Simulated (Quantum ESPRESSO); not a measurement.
# Magnetic state of FePt (Tetraferroplatinum) from several starts

Does FePt (Tetraferroplatinum) prefer parallel or opposed moments?

Program: Quantum ESPRESSO 7.5. Level of theory: LDA; plane waves with GBRV 1.5 LDA potentials, no spin-orbit coupling. Results are calculated unless marked as measured.

**1. The structure**

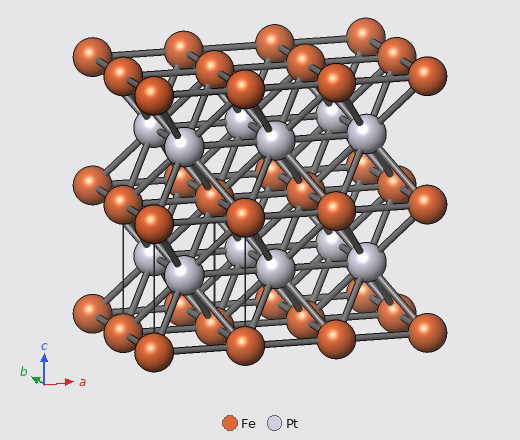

Start, viewed slightly off an axis; iron orange, platinum light grey. 3×2×2 cells are drawn. Some periodic images of atoms are drawn too.

The cell comes from the Crystallography Open Database.

**2. Run 1 (ferro +)**

The signs are those of the starting moments on the seeded atoms, the atoms that are given a moment.

Contents of pw.in:

```
&CONTROL
  calculation = 'scf'
  prefix = 'pwscf'
  outdir = './tmp'
  pseudo_dir = './pseudo'
  disk_io = 'nowf'
/
&SYSTEM
  ibrav = 0
  celldm(1) = 8
  nat = 2
  ntyp = 2
  ecutwfc = 40
  ecutrho = 280
  nbnd = 24
  occupations = 'smearing'
  smearing = 'fd'
  degauss = 0.00734986
  nspin = 2
  starting_magnetization(1) = 0.175
  starting_magnetization(2) = 0
/
&ELECTRONS
  conv_thr = 4d-09
  electron_maxstep = 150
  mixing_beta = 0.3
/
ATOMIC_SPECIES
Fe     55.8450 fe_lda_v1.5.uspp.F.UPF
Pt    195.0840 pt_lda_v1.4.uspp.F.UPF
CELL_PARAMETERS alat
   0.6433336375523    0.0000000000000    0.0000000000000
   0.0000000000000    0.6433336375523    0.0000000000000
   0.0000000000000    0.0000000000000    0.8787226479510
ATOMIC_POSITIONS crystal
Fe      0.0000000000    0.0000000000    0.0000000000
Pt      0.5000000000    0.5000000000    0.5000000000
K_POINTS automatic
12 12 10 0 0 0
```

The run is started by

```
> OMP_NUM_THREADS=1 mpirun -n 4 pw.x -nk 4 -in pw.in > pw.out
```

The log of the run:

```text
Program PWSCF v.7.5 starts

     Message from routine setup:
     using ibrav=0 with symmetry is DISCOURAGED, use correct ibrav instead

     K-points division:     npool     =       4
     Subspace diagonalization in iterative solution of the eigenvalue problem:

     G-vector sticks info
     --------------------
     sticks:   dense  smooth     PW     G-vecs:    dense   smooth      PW
     Sum         593     341    109                14725     6385    1205

     Using Slab Decomposition

     bravais-lattice index     =            0
     lattice parameter (alat)  =       8.0000  a.u.
     unit-cell volume          =     186.2063 (a.u.)^3
     number of atoms/cell      =            2
     number of atomic types    =            2
     number of electrons       =        32.00
     number of Kohn-Sham states=           24
     kinetic-energy cutoff     =      40.0000  Ry
     charge density cutoff     =     280.0000  Ry
     scf convergence threshold =      4.0E-09
     mixing beta               =       0.3000
     number of iterations used =            8  plain     mixing
     Exchange-correlation=  SLA  PZ   NOGX NOGC
                           (   1   1   0   0   0   0   0)

     celldm(1)=   8.000000  celldm(2)=   0.000000  celldm(3)=   0.000000
     celldm(4)=   0.000000  celldm(5)=   0.000000  celldm(6)=   0.000000

     crystal axes: (cart. coord. in units of alat)
               a(1) = (   0.643334   0.000000   0.000000 )
               a(2) = (   0.000000   0.643334   0.000000 )
               a(3) = (   0.000000   0.000000   0.878723 )

     reciprocal axes: (cart. coord. in units 2 pi/alat)
               b(1) = (  1.554403  0.000000  0.000000 )
               b(2) = (  0.000000  1.554403  0.000000 )
               b(3) = (  0.000000  0.000000  1.138016 )

     PseudoPot. # 1 for Fe read from file:
     fe_lda_v1.5.uspp.F.UPF
     Pseudo is Ultrasoft + core correction, Zval = 16.0
     Generated by new atomic code, or converted to UPF format
     Using radial grid of  861 points,  6 beta functions with:
                l(1) =   0
                l(2) =   0
                l(3) =   1
                l(4) =   1
                l(5) =   2
                l(6) =   2
     Q(r) pseudized with  8 coefficients,  rinner =    1.000   1.000   1.000
                                                       1.000   1.000

     PseudoPot. # 2 for Pt read from file:
     pt_lda_v1.4.uspp.F.UPF
     Pseudo is Ultrasoft + core correction, Zval = 16.0
     Generated by new atomic code, or converted to UPF format
     Using radial grid of  985 points,  6 beta functions with:
                l(1) =   0
                l(2) =   0
                l(3) =   1
                l(4) =   1
                l(5) =   2
                l(6) =   2
     Q(r) pseudized with  8 coefficients,  rinner =    1.300   1.300   1.300
                                                       1.300   1.300

     atomic species   valence    mass     pseudopotential
     Fe               16.00    55.84500     Fe( 1.00)
     Pt               16.00   195.08400     Pt( 1.00)

     Starting magnetic structure
     atomic species   magnetization
     Fe              0.175
     Pt              0.000

     16 Sym. Ops., with inversion, found

   Cartesian axes

     site n.     atom                  positions (alat units)
         1        Fe     tau(   1) = (   0.0000000   0.0000000   0.0000000  )
         2        Pt     tau(   2) = (   0.3216668   0.3216668   0.4393613  )

     number of k points=   168  Fermi-Dirac smearing, width (Ry)=  0.0073

     Number of k-points >= 100: set verbosity='high' to print them.

     Dense  grid:    14725 G-vectors     FFT dimensions: (  27,  27,  40)

     Smooth grid:     6385 G-vectors     FFT dimensions: (  24,  24,  30)

     Check: negative core charge=   -0.000027
     Generating pointlists ...
     new r_m :   0.2609 (alat units)  2.0870 (a.u.) for type    1
     new r_m :   0.2609 (alat units)  2.0870 (a.u.) for type    2

     Initial potential from superposition of free atoms

     starting charge      30.5000, renormalised to      32.0000

     negative rho (up, down):  9.659E-02 9.666E-02
     Starting wfcs are   25 randomized atomic wfcs

     Self-consistent Calculation

     iteration #  1     ecut=    40.00 Ry     beta= 0.30
     Davidson diagonalization with overlap
     ethr =  1.00E-02,  avg # of iterations =  4.3

     negative rho (up, down):  8.942E-02 8.944E-02

     total energy              =    -458.59255718 Ry
     estimated scf accuracy    <       8.26373104 Ry

     total magnetization       =     0.69 Bohr mag/cell
     absolute magnetization    =     0.89 Bohr mag/cell

     iteration #  2     ecut=    40.00 Ry     beta= 0.30
     Davidson diagonalization with overlap
     ethr =  1.00E-02,  avg # of iterations =  2.1

     negative rho (up, down):  9.009E-02 9.008E-02

     total energy              =    -460.06914063 Ry
     estimated scf accuracy    <      14.34580553 Ry

     total magnetization       =     0.73 Bohr mag/cell
     absolute magnetization    =     0.80 Bohr mag/cell

     iteration #  3     ecut=    40.00 Ry     beta= 0.30
     Davidson diagonalization with overlap
     ethr =  1.00E-02,  avg # of iterations =  2.1

     negative rho (up, down):  8.963E-02 8.886E-02

     total energy              =    -461.07905956 Ry
     estimated scf accuracy    <       0.29594666 Ry

     total magnetization       =     2.81 Bohr mag/cell
     absolute magnetization    =     2.84 Bohr mag/cell

     [... further iterations left out ...]

     iteration # 11     ecut=    40.00 Ry     beta= 0.30
     Davidson diagonalization with overlap
     ethr =  2.43E-08,  avg # of iterations =  2.5

     negative rho (up, down):  8.914E-02 8.541E-02

     total energy              =    -461.13495854 Ry
     estimated scf accuracy    <       0.00000231 Ry

     total magnetization       =     3.26 Bohr mag/cell
     absolute magnetization    =     3.37 Bohr mag/cell

     iteration # 12     ecut=    40.00 Ry     beta= 0.30
     Davidson diagonalization with overlap
     ethr =  7.21E-09,  avg # of iterations =  1.2

     negative rho (up, down):  8.914E-02 8.541E-02

     total energy              =    -461.13495870 Ry
     estimated scf accuracy    <       0.00000082 Ry

     total magnetization       =     3.25 Bohr mag/cell
     absolute magnetization    =     3.37 Bohr mag/cell

     iteration # 13     ecut=    40.00 Ry     beta= 0.30
     Davidson diagonalization with overlap
     ethr =  2.56E-09,  avg # of iterations =  1.4

     negative rho (up, down):  8.914E-02 8.541E-02

     total energy              =    -461.13495878 Ry
     estimated scf accuracy    <       0.00000004 Ry

     total magnetization       =     3.26 Bohr mag/cell
     absolute magnetization    =     3.37 Bohr mag/cell

     iteration # 14     ecut=    40.00 Ry     beta= 0.30
     Davidson diagonalization with overlap
     ethr =  1.40E-10,  avg # of iterations =  2.4

     negative rho (up, down):  8.914E-02 8.541E-02

     Magnetic moment per site  (integrated on atomic sphere of radius R)
     atom   1 (R=0.261)  charge= 14.7389  magn=  2.9039
     atom   2 (R=0.261)  charge= 13.7909  magn=  0.3788

     End of self-consistent calculation

     Number of k-points >= 100: set verbosity='high' to print the bands.

     the Fermi energy is    19.5804 ev

!    total energy              =    -461.13495879 Ry
     estimated scf accuracy    <          2.9E-09 Ry
     smearing contrib. (-TS)   =      -0.00372997 Ry
     internal energy E=F+TS    =    -461.13122882 Ry

     The total energy is F=E-TS. E is the sum of the following terms:
     one-electron contribution =    -144.53033238 Ry
     hartree contribution      =      95.30092856 Ry
     xc contribution           =     -85.62841379 Ry
     ewald contribution        =    -326.27341122 Ry

     total magnetization       =     3.26 Bohr mag/cell
     absolute magnetization    =     3.37 Bohr mag/cell

     convergence has been achieved in  14 iterations

=------------------------------------------------------------------------------=
   JOB DONE.
=------------------------------------------------------------------------------=
```

Wall time 62 s (4 MPI ranks of Intel Xeon at 2.50GHz (Skylake/Cascade Lake), shared host); peak memory 0.38 GiB.

Spin moment in the atom's sphere by atom:

```tsv
atom	spin moment in the atom's sphere (μB)
Fe1	2.90
Pt2	0.38
```

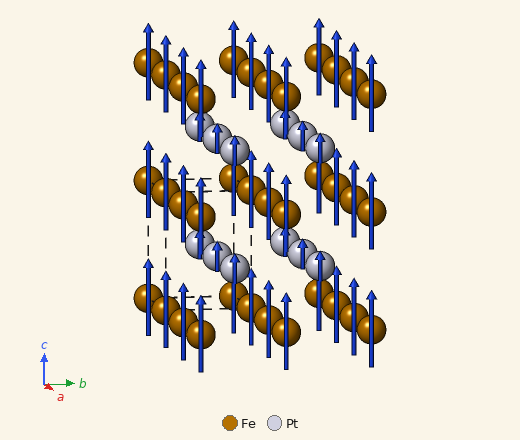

Spin moment in the atom's sphere as arrows, the longest 2.90 μB. Up and down stand for the sign. Arrows give size and sign along the axis of quantisation, drawn up and down the page. Each arrow also spans its atom, so small moments look longer than they are. 3×2×2 cells are drawn. Some periodic images of atoms are drawn too.

Read from the output:

- smearing term TS: 0.05075 eV
- magnetization: 3.255 μB
- absolute magnetization: 3.368 μB
- final state: ferromagnetic

**3. Run 2 (antiferro q=(0,1/2,1/2) +−)**

The cell is doubled to 4 atoms to hold this order. The wavevector q is in fractions of the reciprocal vectors of the crystal's primitive cell, as the cells of these inputs are built from it; moments change sign between cells as cos(2π q·R).

Contents of pw.in:

```
&CONTROL
  calculation = 'scf'
  prefix = 'pwscf'
  outdir = './tmp'
  pseudo_dir = './pseudo'
  disk_io = 'nowf'
/
&SYSTEM
  ibrav = 0
  celldm(1) = 8
  nat = 4
  ntyp = 3
  ecutwfc = 40
  ecutrho = 280
  nbnd = 42
  occupations = 'smearing'
  smearing = 'fd'
  degauss = 0.00734986
  nspin = 2
  starting_magnetization(1) = 0.175
  starting_magnetization(2) = -0.175
  starting_magnetization(3) = 0
/
&ELECTRONS
  conv_thr = 8d-09
  electron_maxstep = 150
  mixing_beta = 0.3
/
ATOMIC_SPECIES
Fe1    55.8450 fe_lda_v1.5.uspp.F.UPF
Fe2    55.8450 fe_lda_v1.5.uspp.F.UPF
Pt    195.0840 pt_lda_v1.4.uspp.F.UPF
CELL_PARAMETERS alat
   0.6433336375523    0.0000000000000    0.0000000000000
   0.0000000000000    1.2866672751046    0.0000000000000
   0.0000000000000    0.6433336375523    0.8787226479510
ATOMIC_POSITIONS crystal
Fe1     0.0000000000    0.0000000000    0.0000000000
Fe2     0.0000000000    0.5000000000    0.0000000000
Pt      0.5000000000    0.0000000000    0.5000000000
Pt      0.5000000000    0.5000000000    0.5000000000
K_POINTS automatic
12 9 9 0 0 0
```

The log of the run:

```text
[banner, memory and clock lines left out]
Program PWSCF v.7.5 starts

     Message from routine setup:
     using ibrav=0 with symmetry is DISCOURAGED, use correct ibrav instead

     bravais-lattice index     =            0
     lattice parameter (alat)  =       8.0000  a.u.
     unit-cell volume          =     372.4125 (a.u.)^3
     number of atoms/cell      =            4
     number of atomic types    =            3
     number of electrons       =        64.00
     number of Kohn-Sham states=           42
     kinetic-energy cutoff     =      40.0000  Ry
     charge density cutoff     =     280.0000  Ry
     scf convergence threshold =      8.0E-09
     mixing beta               =       0.3000
     number of iterations used =            8  plain     mixing
     Exchange-correlation=  SLA  PZ   NOGX NOGC
                           (   1   1   0   0   0   0   0)

     celldm(1)=   8.000000  celldm(2)=   0.000000  celldm(3)=   0.000000
     celldm(4)=   0.000000  celldm(5)=   0.000000  celldm(6)=   0.000000

     crystal axes: (cart. coord. in units of alat)
               a(1) = (   0.643334   0.000000   0.000000 )
               a(2) = (   0.000000   1.286667   0.000000 )
               a(3) = (   0.000000   0.643334   0.878723 )

     reciprocal axes: (cart. coord. in units 2 pi/alat)
               b(1) = (  1.554403  0.000000  0.000000 )
               b(2) = (  0.000000  0.777202 -0.569008 )
               b(3) = (  0.000000  0.000000  1.138016 )

     PseudoPot. # 1 for Fe read from file:
     fe_lda_v1.5.uspp.F.UPF
     Pseudo is Ultrasoft + core correction, Zval = 16.0

     PseudoPot. # 2 for Fe read from file:
     fe_lda_v1.5.uspp.F.UPF
     Pseudo is Ultrasoft + core correction, Zval = 16.0

     PseudoPot. # 3 for Pt read from file:
     pt_lda_v1.4.uspp.F.UPF
     Pseudo is Ultrasoft + core correction, Zval = 16.0

     atomic species   valence    mass     pseudopotential
     Fe1              16.00    55.84500     Fe( 1.00)
     Fe2              16.00    55.84500     Fe( 1.00)
     Pt               16.00   195.08400     Pt( 1.00)

     Starting magnetic structure
     atomic species   magnetization
     Fe1             0.175
     Fe2            -0.175
     Pt              0.000

      8 Sym. Ops., with inversion, found

   Cartesian axes

     site n.     atom                  positions (alat units)
         1        Fe1    tau(   1) = (   0.0000000   0.0000000   0.0000000  )
         2        Fe2    tau(   2) = (   0.0000000   0.6433336   0.0000000  )
         3        Pt     tau(   3) = (   0.3216668   0.3216668   0.4393613  )
         4        Pt     tau(   4) = (   0.3216668   0.9650005   0.4393613  )

     number of k points=   175  Fermi-Dirac smearing, width (Ry)=  0.0073

     Number of k-points >= 100: set verbosity='high' to print them.

     Dense  grid:    29461 G-vectors     FFT dimensions: (  27,  60,  48)

     Smooth grid:    12749 G-vectors     FFT dimensions: (  24,  45,  36)

     Check: negative core charge=   -0.000028
     Generating pointlists ...
     new r_m :   0.2609 (alat units)  2.0870 (a.u.) for type    1
     new r_m :   0.2609 (alat units)  2.0870 (a.u.) for type    2
     new r_m :   0.2609 (alat units)  2.0870 (a.u.) for type    3

     Initial potential from superposition of free atoms

     starting charge      61.0000, renormalised to      64.0000

     negative rho (up, down):  1.898E-01 1.898E-01
     Starting wfcs are   50 randomized atomic wfcs

     Self-consistent Calculation

     iteration #  1     ecut=    40.00 Ry     beta= 0.30
     Davidson diagonalization with overlap
     ethr =  1.00E-02,  avg # of iterations =  2.2

     negative rho (up, down):  1.758E-01 1.758E-01

     total energy              =    -916.89184907 Ry
     estimated scf accuracy    <      17.12673536 Ry

     total magnetization       =     0.00 Bohr mag/cell
     absolute magnetization    =     1.65 Bohr mag/cell

     iteration #  2     ecut=    40.00 Ry     beta= 0.30
     Davidson diagonalization with overlap
     ethr =  1.00E-02,  avg # of iterations =  3.0

     negative rho (up, down):  1.772E-01 1.772E-01

     total energy              =    -920.22099958 Ry
     estimated scf accuracy    <      29.89363605 Ry

     total magnetization       =     0.00 Bohr mag/cell
     absolute magnetization    =     1.59 Bohr mag/cell

     [... further iterations left out ...]

     iteration # 16     ecut=    40.00 Ry     beta= 0.30
     Davidson diagonalization with overlap
     ethr =  2.65E-10,  avg # of iterations =  2.0

     negative rho (up, down):  1.718E-01 1.718E-01

     total energy              =    -922.24431947 Ry
     estimated scf accuracy    <       0.00000002 Ry

     total magnetization       =     0.00 Bohr mag/cell
     absolute magnetization    =     5.91 Bohr mag/cell

     iteration # 17     ecut=    40.00 Ry     beta= 0.30
     Davidson diagonalization with overlap
     ethr =  2.76E-11,  avg # of iterations =  2.0

     negative rho (up, down):  1.718E-01 1.718E-01

     Magnetic moment per site  (integrated on atomic sphere of radius R)
     atom   1 (R=0.261)  charge= 14.7392  magn=  2.8255
     atom   2 (R=0.261)  charge= 14.7392  magn= -2.8255
     atom   3 (R=0.261)  charge= 13.7860  magn=  0.0000
     atom   4 (R=0.261)  charge= 13.7860  magn=  0.0000

     End of self-consistent calculation

     Number of k-points >= 100: set verbosity='high' to print the bands.

     the Fermi energy is    19.6954 ev

!    total energy              =    -922.24431948 Ry
     estimated scf accuracy    <          4.5E-09 Ry
     smearing contrib. (-TS)   =      -0.01287495 Ry
     internal energy E=F+TS    =    -922.23144453 Ry

     The total energy is F=E-TS. E is the sum of the following terms:
     one-electron contribution =    -288.95446979 Ry
     hartree contribution      =     190.48204448 Ry
     xc contribution           =    -171.21219678 Ry
     ewald contribution        =    -652.54682244 Ry

     total magnetization       =    -0.00 Bohr mag/cell
     absolute magnetization    =     5.92 Bohr mag/cell

     convergence has been achieved in  17 iterations
```

Elapsed: 5.6 min, on 4 MPI ranks; peak memory 0.74 GiB.

Spin moment in the atom's sphere by atom:

```tsv
atom	spin moment in the atom's sphere (μB)
Fe1	2.83
Fe2	-2.83
Pt3	0.00
Pt4	0.00
```

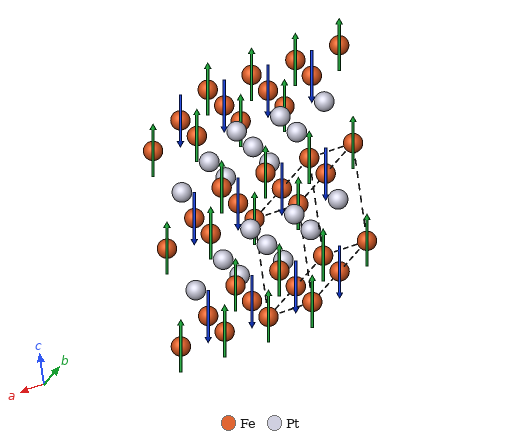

Spin moment in the atom's sphere as arrows, the longest 2.83 μB. Up and down stand for the sign. Arrows give size and sign along the axis of quantisation, drawn up and down the page. The two directions have two colours. 3×1×2 cells are drawn. Some periodic images of atoms are drawn too.

This step gave:

```
smearing term TS       : 0.1752 eV
magnetization          : 0 μB
absolute magnetization : 5.916 μB
final state            : antiferromagnetic
```

(Part 1 of 2 ends here.)

[Logs and program files are shortened in this print: banners, set-up blocks, solver, clock and traceback lines can be left out without a mark of their own.]

[Logs are printed without paths, hosts, clocks, repeated set-up lines and the standing remarks that a program may print on its own settings, such as how far it seeks lower states.]

[Hosts, paths, dates, database ids (printed as entryN), source tags and the programs' standing remarks are cut or masked in the printed files.]

[Where a cell is said to come from a database of computed structures, the database is the Materials Project.]
